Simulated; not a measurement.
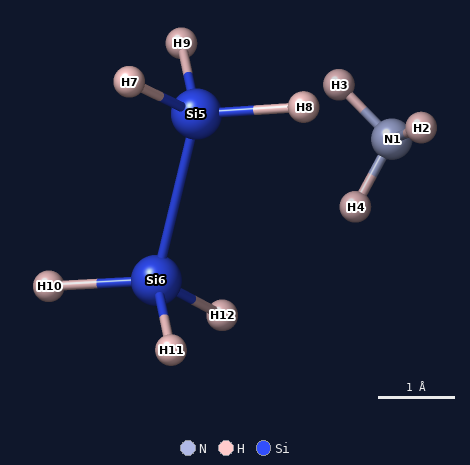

Figure 1. The structure as given in the input (ball-and-stick view, seen at a tilt; atoms are numbered from 1 in the order of the input). Bond lengths as drawn: H–N 1.01 Å, H–Si 1.49 Å and Si–Si 2.34 Å.

# Two runs on Si₂NH₉

System: Si₂NH₉.
Method of run 1: RKS B3LYP-D4/def2-TZVPPD.

The geometry comes from this level: PBE0-D4/def2-TZVP. Text and figures count atoms from 1; the logs count them from 0 in places.

### The input, run 1
```yaml
crystal:
  periodic: [false, false, false]
  atoms:
    - {symbol: N, position_ang: [0.092545, -0.299985, -2.624317]}
    - {symbol: H, position_ang: [1.012490, -0.552631, -2.285668]}
    - {symbol: H, position_ang: [-0.025981, 0.692300, -2.462643]}
    - {symbol: H, position_ang: [-0.585729, -0.784137, -2.049543]}
    - {symbol: Si, position_ang: [0.833002, 0.824298, 0.913104]}
    - {symbol: Si, position_ang: [-0.956450, -0.589738, 1.432436]}
    - {symbol: H, position_ang: [1.359241, 1.437316, 2.162678]}
    - {symbol: H, position_ang: [1.933135, 0.064569, 0.261376]}
    - {symbol: H, position_ang: [0.394874, 1.914784, 0.001340]}
    - {symbol: H, position_ang: [-2.041886, 0.182168, 2.094377]}
    - {symbol: H, position_ang: [-0.505236, -1.667490, 2.352756]}
    - {symbol: H, position_ang: [-1.510105, -1.221254, 0.204003]}
basis:
  gaussian: {orbitals: "def2-TZVPPD.json"}
hamiltonian: {xc: {name: B3LYP}, dispersion: d4}
```

Command:
```bash
dft run in.yaml --threads 4 --pin off --events-out ev --progress --plain --max-ram 9574MiB
```

Hardware: 4 threads of Arm Neoverse V1, 23 GiB of memory available, shared host.

### Output (run 1)
```
Functional definition: B3LYP
  parameter a0 = 0.2
  parameter ax = 0.72
  parameter ac = 0.81
  exchange = (1 - a0 - ax)*slater_x + ax*b88_x + a0*exact_x
  correlation = (1 - ac)*vwn_rpa_c + ac*lyp_c
1340 factors; their error is unknown
mean field evaluation 1: about -17387.4365 eV, gradient 6.0e1 eV
mean field evaluation 2: about -17376.0562 eV, gradient 8.8e1 eV
mean field evaluation 4: about -17394.4020 eV, gradient 2.2e0 eV
mean field evaluation 8: about -17394.4309 eV, gradient 6.3e-2 eV
mean field -17394.43091380 eV, -639.2335457133 hartree, gradient 4.5e-5 eV, S^2 0.000000; 0 other end points of the search recorded, 0 dependent functions left out
reference -17394.43123860 eV, -639.2335576497 hartree; 22, 22 occupied and 264, 264 virtual orbitals, 1340 factors
Total energy: -17394.73028077 eV, -639.2445472465 hartree
```

The input of run 2 differs as follows (lines with − go, lines with + come):
```diff
-    - {symbol: Si, position_ang: [0.833002, 0.824298, 0.913104]}
-    - {symbol: Si, position_ang: [-0.956450, -0.589738, 1.432436]}
-    - {symbol: H, position_ang: [1.359241, 1.437316, 2.162678]}
-    - {symbol: H, position_ang: [1.933135, 0.064569, 0.261376]}
-    - {symbol: H, position_ang: [0.394874, 1.914784, 0.001340]}
-    - {symbol: H, position_ang: [-2.041886, 0.182168, 2.094377]}
-    - {symbol: H, position_ang: [-0.505236, -1.667490, 2.352756]}
-    - {symbol: H, position_ang: [-1.510105, -1.221254, 0.204003]}
+    - {symbol: Si, position_ang: [0.783770, 0.918551, 1.853340]}
+    - {symbol: Si, position_ang: [-1.005682, -0.495485, 2.372672]}
+    - {symbol: H, position_ang: [1.310008, 1.531569, 3.102915]}
+    - {symbol: H, position_ang: [1.883903, 0.158822, 1.201612]}
+    - {symbol: H, position_ang: [0.345642, 2.009037, 0.941577]}
+    - {symbol: H, position_ang: [-2.091118, 0.276422, 3.034614]}
+    - {symbol: H, position_ang: [-0.554468, -1.573236, 3.292992]}
+    - {symbol: H, position_ang: [-1.559337, -1.127000, 1.144240]}
```

Predict how the results change.

With the same method and basis, run 2 lies 0.7 kcal/mol higher.

### Output (run 2)
```
Functional definition: B3LYP
  parameter a0 = 0.2
  parameter ax = 0.72
  parameter ac = 0.81
  exchange = (1 - a0 - ax)*slater_x + ax*b88_x + a0*exact_x
  correlation = (1 - ac)*vwn_rpa_c + ac*lyp_c
1340 factors; their error is unknown
mean field evaluation 1: about -17387.3044 eV, gradient 6.1e1 eV
mean field evaluation 2: about -17375.1806 eV, gradient 9.0e1 eV
mean field evaluation 4: about -17394.4251 eV, gradient 2.1e0 eV
mean field evaluation 8: about -17394.4499 eV, gradient 6.2e-2 eV
mean field -17394.44989745 eV, -639.2342433498 hartree, gradient 3.9e-5 eV, S^2 0.000000; 0 other end points of the search recorded, 0 dependent functions left out
reference -17394.45024190 eV, -639.2342560079 hartree; 22, 22 occupied and 264, 264 virtual orbitals, 1340 factors
Total energy: -17394.70018107 eV, -639.2434411031 hartree
```

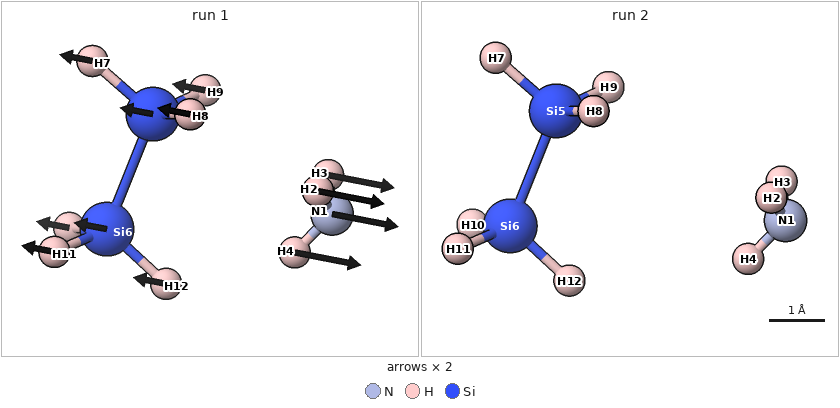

Figure 2. The two input geometries at one scale (ball-and-stick view, seen at a tilt). The black arrows on the first give the shifts of the atoms after the best rigid fit, magnified 2 times. The largest moves after the best rigid fit, 0.63 Å, are those of N1, H2, H3 and H4. By element the largest moves are H 0.63 Å, N 0.63 Å, Si 0.32 Å.

### The two runs side by side

```tsv
quantity	run 1	run 2
outcome	converged	converged
total energy (hartree)	−639.244547	−639.243441
basis functions	286	286
wall time (shared host)	3.7 s	3.3 s
```
